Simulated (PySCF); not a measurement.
**What a change does: NMR shielding calculation on C$_{3}$H$_{11}$NOSi**

System: C$_{3}$H$_{11}$NOSi, SMILES CO[SiH2]N(C)C.
Method of the first run: GIAO PBE0/STO-3G NMR shielding, non-relativistic, gas phase (PySCF 2.14.0).

The geometry comes from this level: PBE0-D3(BJ)/def2-SVP. Text and figures count atoms from 1; the logs count them from 0 in places.

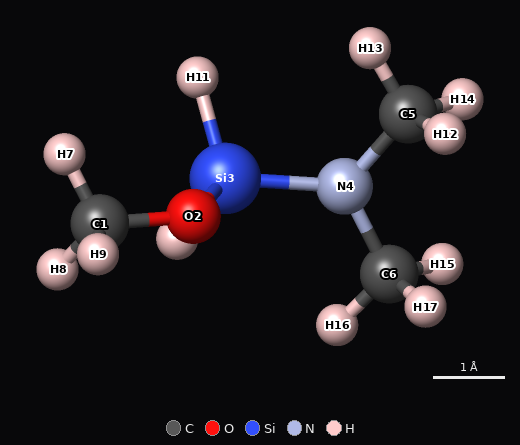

Fig. 1: The input geometry (ball-and-stick view, seen at a tilt; atoms are numbered from 1 in the order of the input). Bond lengths as drawn: C–H 1.10 to 1.11 Å, C–N 1.44 Å, C–O 1.40 Å, H–Si 1.50 Å, N–Si 1.72 Å and O–Si 1.67 Å.

Input, the first run:
```
{"job": {"kind": "nmr", "xc": "PBE0", "basis": "STO-3G", "pop": true}, "charge": 0, "multiplicity": 1}
C      3.380325    -0.161027    -0.070922
O      2.027331    -0.117188     0.274623
Si     0.796372     0.126785    -0.828660
N     -0.733809     0.246625    -0.062025
C     -1.506122    -0.917916     0.291082
C     -1.167901     1.465494     0.573503
H      3.616575    -1.015230    -0.734010
H      3.713706     0.762861    -0.582011
H      3.982077    -0.272462     0.844543
H      1.072095     1.407689    -1.551088
H      0.752366    -1.033566    -1.770482
H     -1.443774    -1.158351     1.370831
H     -1.156223    -1.799282    -0.266972
H     -2.575189    -0.772422     0.046775
H     -2.222719     1.688328     0.325250
H     -0.560802     2.318124     0.233738
H     -1.090415     1.419350     1.677630
```

The first line tells a small driver script what to run in PySCF; the rest is the geometry in Å.

Hardware: 1 CPU thread, shared host.

Output (the first run):
```
coarse grid: 13856 points
cycle   1  E = -533.4148433386  dE =  4.666e-01  |g| = 5.994e-01  |ddm| = 4.859e+00
cycle   2  E = -533.3823371027  dE =  3.251e-02  |g| = 7.256e-01  |ddm| = 1.911e+00
cycle   3  E = -533.5369520293  dE = -1.546e-01  |g| = 4.596e-02  |ddm| = 1.062e+00
cycle   4  E = -533.5374402594  dE = -4.882e-04  |g| = 2.647e-02  |ddm| = 1.079e-01
cycle   5  E = -533.5376533859  dE = -2.131e-04  |g| = 3.069e-03  |ddm| = 4.102e-02
cycle   6  E = -533.5376567564  dE = -3.370e-06  |g| = 4.297e-04  |ddm| = 5.546e-03
final grid: 126848 points
cycle   7  E = -533.4999979231  dE = -5.695e-06  |g| = 4.829e-03  |ddm| = 1.501e-02
cycle   8  E = -533.4999980641  dE = -1.410e-07  |g| = 4.809e-03  |ddm| = 1.329e-02
cycle   9  E = -533.5000051026  dE = -7.038e-06  |g| = 3.738e-04  |ddm| = 6.894e-03
cycle  10  E = -533.5000051467  dE = -4.414e-08  |g| = 1.494e-05  |ddm| = 5.495e-04
cycle  11  E = -533.5000051468  dE = -9.368e-11  |g| = 4.607e-06  |ddm| = 3.389e-05
converged SCF energy = -533.5000051468

GIAO shielding tensors (ppm)
atom      isotropic    diamagn.    paramagn.     s11        s22        s33       span
  0 C      188.047     243.224     -55.177    165.357    166.612    232.171     66.815
  1 O      427.637     385.650      41.987    342.164    439.855    500.891    158.727
  2 Si     537.545     869.494    -331.949    479.429    542.103    591.104    111.675
  3 N      335.038     313.381      21.657    289.305    335.607    380.202     90.897
  4 C      195.976     245.246     -49.270    177.461    178.766    231.702     54.241
  5 C      196.066     244.624     -48.557    177.564    179.022    231.613     54.049
  6 H       31.256      29.327       1.930     26.965     28.695     38.109     11.144
  7 H       31.301      29.289       2.012     27.000     28.936     37.967     10.967
  8 H       30.592      28.628       1.963     26.256     27.514     38.005     11.749
  9 H       30.261      33.327      -3.067     25.614     28.531     36.637     11.023
 10 H       30.223      33.448      -3.226     25.482     28.499     36.687     11.205
 11 H       31.270      31.205       0.065     27.064     28.050     38.695     11.631
 12 H       31.316      32.036      -0.720     25.277     29.953     38.718     13.441
 13 H       31.191      30.319       0.872     26.075     28.011     39.488     13.413
 14 H       31.192      30.045       1.146     26.085     27.984     39.505     13.420
 15 H       31.334      31.591      -0.258     25.254     30.089     38.659     13.405
 16 H       31.276      30.886       0.390     27.154     27.980     38.693     11.540
```

For the second run the input was changed thus:
```diff
-"basis": "STO-3G"
+"basis": "6-31G*"
```

Predict how the results change.

The total energy of the second run is 4078.8 kcal/mol lower, which measures the change of settings and not a stability. The HOMO goes from −3.42 to −6.36 eV. The LUMO goes from 7.13 to 1.67 eV. The dipole moment goes from 0.52 to 0.12 D. Of all shieldings, the largest change is that of Si3, by −121.4 ppm. The SCF takes 13 iterations against 11. The basis functions go from 45 to 110.

Output (the second run):
```
coarse grid: 13856 points
cycle   1  E = -539.9686083531  dE =  4.400e-01  |g| = 6.689e-01  |ddm| = 3.497e+00
cycle   2  E = -539.8332474157  dE =  1.354e-01  |g| = 1.063e+00  |ddm| = 1.672e+00
cycle   3  E = -540.0598789201  dE = -2.266e-01  |g| = 6.934e-02  |ddm| = 1.112e+00
cycle   4  E = -540.0605466283  dE = -6.677e-04  |g| = 4.113e-02  |ddm| = 9.377e-02
cycle   5  E = -540.0609342682  dE = -3.876e-04  |g| = 9.987e-03  |ddm| = 4.340e-02
cycle   6  E = -540.0609540673  dE = -1.980e-05  |g| = 3.008e-03  |ddm| = 9.668e-03
cycle   7  E = -540.0609559854  dE = -1.918e-06  |g| = 3.109e-04  |ddm| = 2.204e-03
final grid: 126848 points
cycle   8  E = -540.0000119096  dE = -1.296e-05  |g| = 9.386e-03  |ddm| = 1.647e-02
cycle   9  E = -539.9999978061  dE =  1.410e-05  |g| = 1.256e-02  |ddm| = 1.746e-02
cycle  10  E = -540.0000322529  dE = -3.445e-05  |g| = 1.467e-03  |ddm| = 1.043e-02
cycle  11  E = -540.0000327150  dE = -4.621e-07  |g| = 1.102e-04  |ddm| = 1.277e-03
cycle  12  E = -540.0000327175  dE = -2.503e-09  |g| = 3.538e-05  |ddm| = 1.354e-04
cycle  13  E = -540.0000327178  dE = -2.826e-10  |g| = 1.291e-05  |ddm| = 4.575e-05
converged SCF energy = -540.0000327178

GIAO shielding tensors (ppm)
atom      isotropic    diamagn.    paramagn.     s11        s22        s33       span
  0 C      146.712     238.363     -91.651    121.268    127.567    191.301     70.033
  1 O      312.470     396.793     -84.323    283.545    314.049    339.814     56.269
  2 Si     416.131     883.086    -466.955    394.987    405.235    448.170     53.183
  3 N      232.690     318.097     -85.407    201.275    232.315    264.482     63.208
  4 C      155.456     245.489     -90.033    135.415    139.128    191.826     56.410
  5 C      155.607     244.907     -89.300    135.437    139.711    191.673     56.236
  6 H       28.582      26.965       1.617     24.360     26.521     34.864     10.504
  7 H       28.579      26.934       1.645     24.459     26.570     34.707     10.247
  8 H       28.416      27.299       1.117     24.247     26.520     34.480     10.233
  9 H       26.969      31.125      -4.156     23.476     25.905     31.527      8.051
 10 H       26.985      31.289      -4.304     23.420     25.895     31.640      8.220
 11 H       29.455      29.811      -0.356     25.203     27.528     35.634     10.431
 12 H       29.112      30.335      -1.223     24.557     28.132     34.648     10.091
 13 H       29.684      29.503       0.181     25.594     27.415     36.042     10.448
 14 H       29.673      29.227       0.446     25.573     27.389     36.056     10.483
 15 H       29.121      29.957      -0.837     24.523     28.212     34.626     10.104
 16 H       29.479      29.511      -0.032     25.308     27.505     35.623     10.316
```

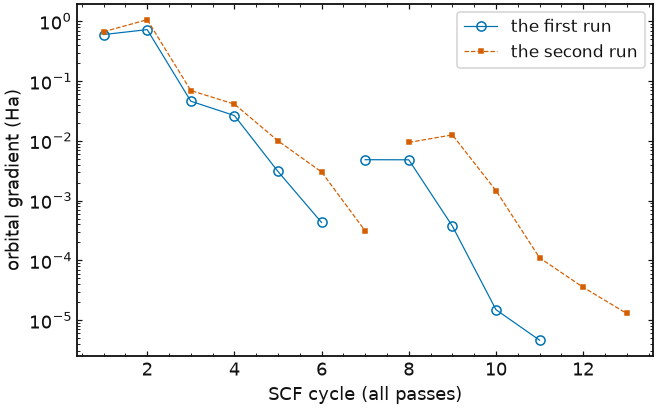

Fig. 2: Convergence of the two runs: orbital gradient against the SCF cycle. A break in a curve parts two SCF passes (coarse and final grid). The first run takes 11 cycles in all, and the second run takes 13.

The two runs side by side:

```csv
quantity,the first run,the second run
outcome,converged,converged
total energy (hartree),−533.500005,−540.000033
HOMO (eV),−3.42,−6.36
LUMO (eV),7.13,1.67
dipole moment (D),0.52,0.12
shielding of C1 (ppm),188.0,146.7
shielding of O2 (ppm),427.6,312.5
shielding of Si3 (ppm),537.5,416.1
shielding of N4 (ppm),335.0,232.7
shielding of C5 (ppm),196.0,155.5
shielding of C6 (ppm),196.1,155.6
shielding of H10 (ppm),30.3,27.0
SCF iterations,11,13
basis functions,45,110
wall time (shared host),3.4 s,10 s
```
